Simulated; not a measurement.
# 50SiO₂–20Al₂O₃–15Li₂O–15ZnO (mol %) glass: how the network is joined

A 50SiO₂–20Al₂O₃–15Li₂O–15ZnO (mol %) glass at 2.97 g/cm³. The cell comes from a melt at 4000 K, run with the pair potential of Pedone and co-workers (2006) and cooled to 300 K at 20 K/ps; the structure is a snapshot at 300 K.

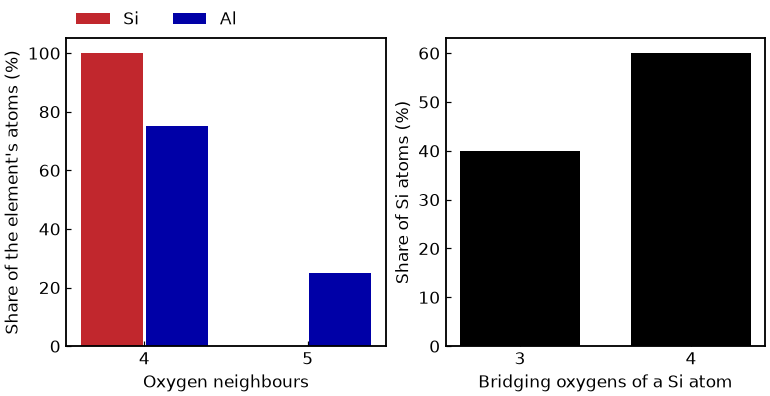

All 10 Si atoms have four oxygen neighbours. Of the 8 Al atoms 6 have four oxygen neighbours and 2 have five. Bonds to Li and Zn aren't counted here. An oxygen bridges where it is bound to two or more Si or Al atoms: 33 of the 38 oxygens do, 5 hang on one such atom. On average a Si atom has 3.60 bridging oxygens. Of the 38 pairs of neighbouring units (each a Si or Al atom with its oxygens), 37 share a corner and 1 an edge.

Unless a measurement is named, the values are calculated.

Measured cost: 6.8 s on 4 threads of Arm Neoverse V1, shared host (SCF and DOS, LDA, Li6Al8Zn3Si10O38, 65 atoms, k-mesh 1×1×1, cutoff 420 eV).
